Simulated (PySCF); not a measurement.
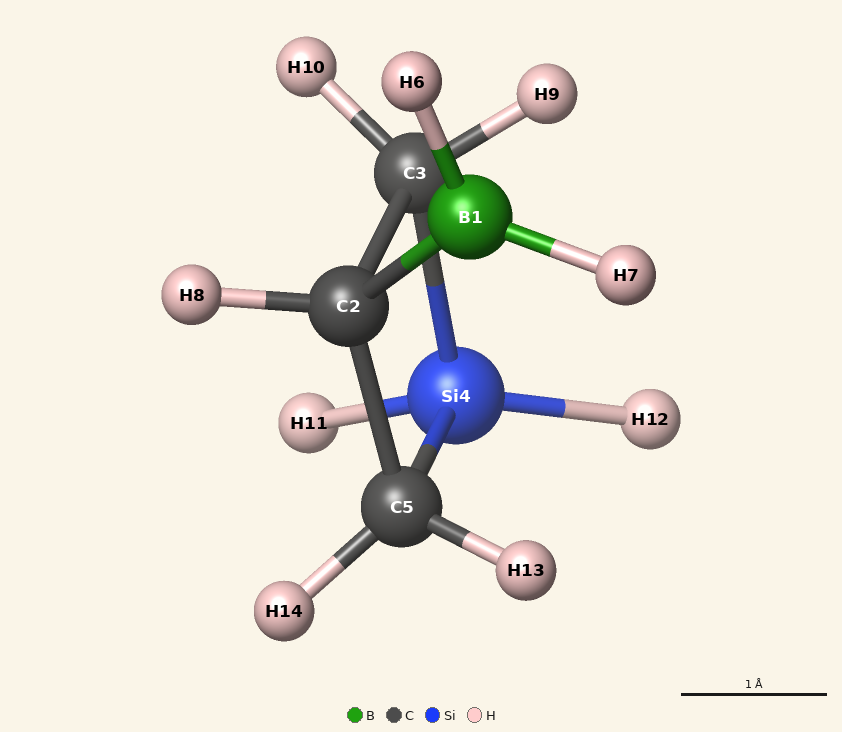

The atoms are numbered. The computed structure is the end point of a GFN2-xTB optimisation. No frequency run is at hand to confirm it as a minimum.

What are the angles B1–C2–C3, B1–C2–H8, C2–B1–H6, C2–B1–H7, C2–C3–Si4, C2–C3–H10, C2–C5–H13, Si4–C3–H10, Si4–C5–H13, Si4–C5–H14, C5–Si4–H11, C5–Si4–H12?

```
     angle  degrees
  B1–C2–C3     99.8
  B1–C2–H8    115.8
  C2–B1–H6    119.7
  C2–B1–H7    120.4
 C2–C3–Si4     90.4
 C2–C3–H10    113.3
 C2–C5–H13    112.1
Si4–C3–H10    119.5
Si4–C5–H13    114.7
Si4–C5–H14    117.7
C5–Si4–H11    116.2
C5–Si4–H12    118.5
```

Timing: a run of the TDDFT PBE0/def2-SVPD calculation behind this (14 atoms in its input) took 32 s of wall time on one thread of Arm Neoverse N1, with a peak memory of 0.65 GiB. The host was shared, so the time is rough.
